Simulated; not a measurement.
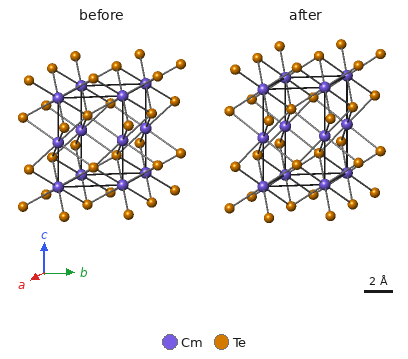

The structure of crystalline CmTe (built on the NiAs type) (coarse preliminary run) before (left) and after (right) a relaxation, at one scale.

Style: ball-and-stick. Shown: the cell of the calculation, slightly off an axis.

Level of theory: DFT PBEsol, scalar-relativistic, plane waves, PAW. Settings: plane-wave cutoff 420 eV; k-point mesh 4 × 4 × 4; occupations gaussian; smearing width 0.05 eV; collinear spin; cell relaxed at fixed volume; force threshold 0.04 eV/Å; at most 40 steps.

Q: What changed between the two?

A: After 3 accepted moves (4 points after the start) the energy has fallen by 36.8 meV per atom. All forces vanish by symmetry, so only the cell relaxes. Pressure: −3.75 GPa at the start and −4.61 GPa at the end. At 1 point the geometry stayed and the basis and grid were re-selected for the new cell (energy shift of 0.4 meV per atom at most each time). No atom moves by more than 0.005 Å relative to the cell. The drawn cell changes at constant volume: a = b 4.801 → 4.594 Å (−4.3 %), c 6.691 → 7.306 Å (+9.2 %). Some distances before and after: Cm–Cm 3.346 → 3.653 Å, Cm–Te 3.237 → 3.221 Å. Bond angles that change, for instance: Cm–Te–Cm 62.2° → 69.1°, Te–Cm–Te 95.7° → 91.0°, Cm–Te–Cm 95.7° → 91.0°. The space group stays P6_3/mmc (No. 194). The run may lie on a higher electronic state than the lowest, so the end point isn't shown to be the ground-state structure.

Run time: the PBEsol fixed-volume relaxation behind this (4 atoms in its input) took 34 s (wall time) on 4 threads (processor not recorded). The program was a development build.
